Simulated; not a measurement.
A series of calculations on C4H6O3

Part 1: Relaxation

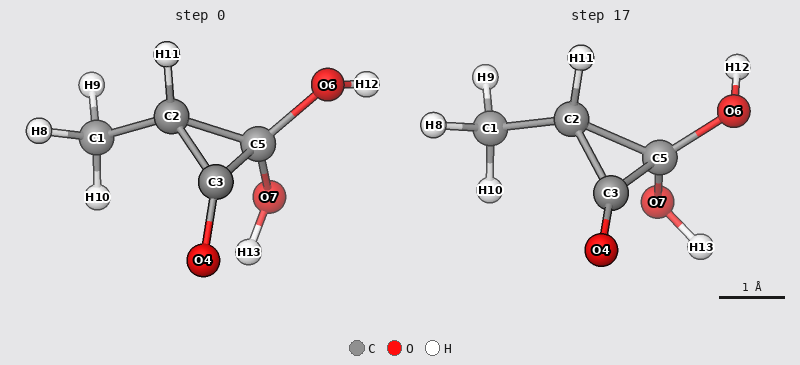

The structure of C4H6O3 before (left) and after (right) a relaxation, at one scale.

The picture is a ball-and-stick view, seen face on.

The run was meant to prepare an end point of a later path (torsion) calculation, from a guessed geometry; whether the relaxed structure still is that end point isn't judged here.

The calculation used RKS B3LYP-D4/cc-pVDZ. (no spin polarisation; force threshold 0.015 eV/Å; at most 40 steps)

Describe what moved and what it gained.

The atom that moves furthest after the best rigid fit is H13 (0.85 Å). Largest moves by element: H 0.85 Å, O 0.61 Å, C 0.21 Å. Among the contacts that change: C2–C5 1.489 → 1.566 Å, C5–O6 1.449 → 1.385 Å, C2–C3 1.431 → 1.493 Å, C1–H10 1.042 → 1.099 Å. Among the angles between lasting bonds that change: O4–C3–C5 124.6° → 148.4°, C2–C3–O4 133.7° → 146.9°, C2–C5–O7 121.5° → 114.3°. Among other motions, torsion angles change about C5–O7 by about 80°, C5–O6 by about 60°. The energy falls by 1.364 eV in 12 accepted moves (17 points after the start). The largest force component goes from 3.6 to 0.0072 eV/Å. The line search rejected the trial steps at points 5, 9, 12, 14, 16 of the run, counted from 0.

Part 2: Relaxation

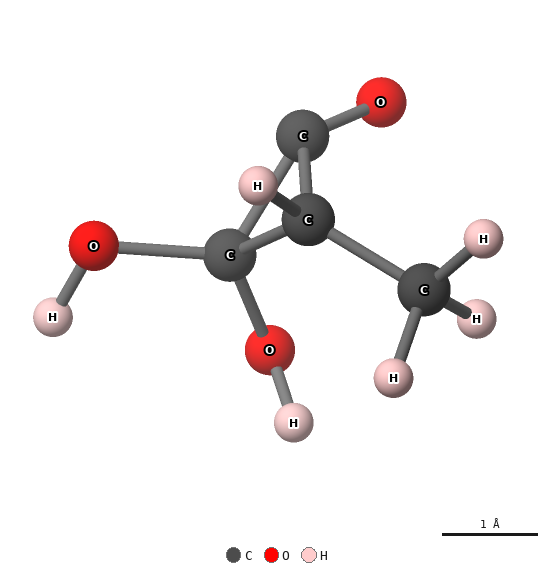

This is the input geometry for a relaxation of C₄H₆O₃. A ball-and-stick model, seen at a tilt.

The run was meant to prepare an end point of a later path (torsion) calculation, from a guessed geometry; whether the relaxed structure still is that end point isn't judged here.

Computed with RKS B3LYP-D4/cc-pVDZ.

The input:
```yaml
crystal:
  periodic: [false, false, false]
  atoms:
    - { symbol: C, position_ang: [-1.2238, -0.2567, -0.9916] }
    - { symbol: C, position_ang: [-0.6984, -0.136, 0.3645] }
    - { symbol: C, position_ang: [0.3097, -1.0385, 0.8304] }
    - { symbol: O, position_ang: [0.8823, -2.0307, 0.327] }
    - { symbol: C, position_ang: [0.6887, 0.363, 0.5779] }
    - { symbol: O, position_ang: [0.895, 1.2107, 1.7354] }
    - { symbol: O, position_ang: [1.5645, 0.6287, -0.5192] }
    - { symbol: H, position_ang: [-2.0876, -0.8794, -1.0178] }
    - { symbol: H, position_ang: [-1.6215, 0.7913, -1.2789] }
    - { symbol: H, position_ang: [-0.5467, -0.569, -1.7195] }
    - { symbol: H, position_ang: [-1.4572, 0.1417, 1.1149] }
    - { symbol: H, position_ang: [1.5085, 1.9323, 1.5049] }
    - { symbol: H, position_ang: [1.10847, 1.17028, -1.14088] }
basis:
  gaussian: { orbitals: cc-pVDZ }
hamiltonian:
  xc: b3lyp
  dispersion: d4
relax:
  f_tol: 0.015
  max_steps: 40
```

Run as
```bash
dft run input.yaml --threads 2 --pin off --max-ram 3072MiB --backend cpu --events-out ev --progress --plain --runs-dir out
```

**Where does the relaxation end?**

The largest move after the best rigid fit is that of H12, 0.78 Å. Largest moves by element: H 0.78 Å, O 0.71 Å, C 0.19 Å. Some distances before and after: C2–C5 1.489 → 1.563 Å, C2–C3 1.431 → 1.494 Å, C5–O6 1.449 → 1.391 Å, C1–H10 1.042 → 1.100 Å. Among the angles between lasting bonds that change: O4–C3–C5 124.6° → 149.4°, C2–C3–O4 133.7° → 147.5°, C2–C1–H10 116.1° → 110.6°. Among other motions, torsion angles change about C5–O6 by about 70°, C5–O7 by about 30°. Over 15 accepted moves (18 points after the start) the energy falls by 1.464 eV. Largest force component: 4.1 eV/Å at the start, 0.012 eV/Å at the end. The line search rejected the trial steps at points 6, 10, 13 of the run, counted from 0. The run took 84 s on 2 threads of Arm Neoverse V1, with other jobs on the host, peak memory 0.32 GiB.

Step by step:

| step | E − E(0), eV | largest force component, eV/Å | note |
| --- | --- | --- | --- |
| 0 | 0.0000 | 4.0683 |  |
| 1 | -0.8605 | 1.9771 |  |
| 2 | -1.1218 | 0.5123 |  |
| 3 | -1.1606 | 0.5858 |  |
| 4 | -1.1923 | 1.1407 |  |
| 5 | -1.2569 | 1.1390 |  |
| 6 | -1.2541 | 2.2908 | rejected |
| 7 | -1.3278 | 0.4621 |  |
| 8 | -1.3755 | 0.6004 |  |
| 9 | -1.4100 | 0.4899 |  |
| 10 | -1.4100 | 1.8378 | rejected |
| 11 | -1.4392 | 0.3337 |  |
| 12 | -1.4555 | 0.1671 |  |
| 13 | -1.4517 | 0.3401 | rejected |
| 14 | -1.4612 | 0.0888 |  |
| 15 | -1.4637 | 0.0802 |  |
| 16 | -1.4639 | 0.0519 |  |
| 17 | -1.4639 | 0.0365 |  |
| 18 | -1.4640 | 0.0115 |  |

Final geometry:

```xyz
13

C    -1.3455   -0.2569   -1.0778
C    -0.7108   -0.1147    0.2915
C     0.4379   -0.9762    0.7057
O     0.8198   -2.0667    1.0328
C     0.7342    0.4614    0.4414
O     0.8767    1.3558    1.4971
O     1.4735    0.7491   -0.6969
H    -2.0707   -1.0853   -1.0877
H    -1.8773    0.6651   -1.3644
H    -0.5793   -0.4628   -1.8403
H    -1.3767    0.1796    1.1138
H     1.7927    1.2798    1.8133
H     1.1474    1.5994   -1.0416
```

After the run, drawn alike:

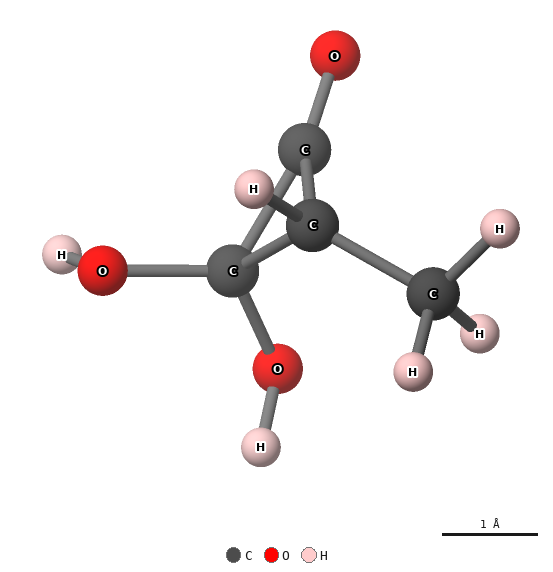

Part 3: Path

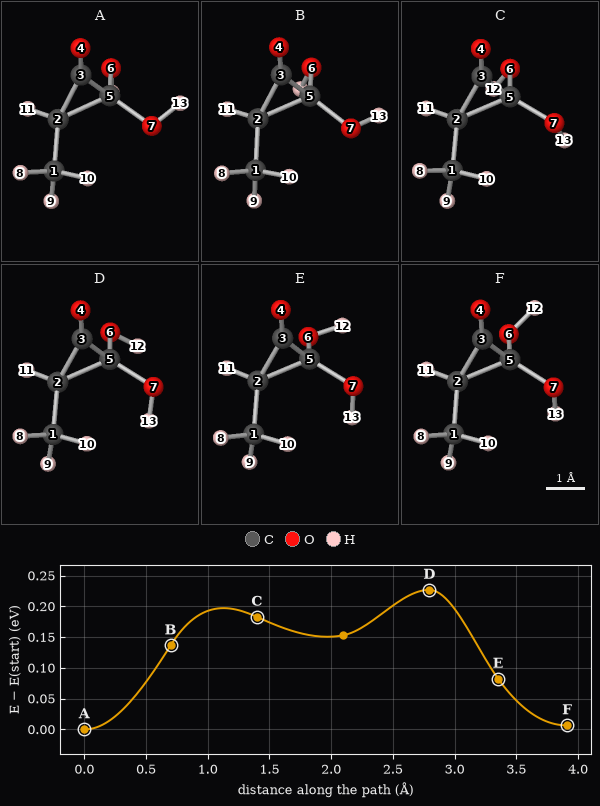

A nudged-elastic-band calculation for C₄H₆O₃. Images are numbered from 0 (start) to 6 (end). Frames A to F are images 0, 1, 2, 4, 5, 6. Style: ball-and-stick. Shown from a free direction.

All numbers below come from an electronic-structure code, RKS B3LYP-D4/cc-pVDZ. Run with 5 movable images; climbing image; force threshold 0.03 eV/Å; iteration limit 60; starting path by image-dependent pair potential.

Question: What happens along the path, and what is the barrier?

Answer: The path has more than one stage, and so few images may leave a stage unresolved. No bond forms or breaks between the ends. Bond angles that change up to the highest image, for instance: C2–C5–O7 114.3° → 118.1°. The highest point, image 4, lies 0.227 eV above the start and 0.220 eV above the end; the end is at +0.006 eV relative to the start. The profile has 2 maxima (images 2, 4) with a dip at image 3 (+0.153 eV), so the process runs in steps. The band converged in 15 iterations. The largest component of the band force went from 2 to 0.014 eV/Å. The climbing image converged on the top of the path. Its vibrational analysis gives one imaginary mode (378i cm⁻¹), as a transition state must have.

Cost: 5.5 min on 2 threads of Arm Neoverse V1, with other jobs on the host, peak memory 0.32 GiB.
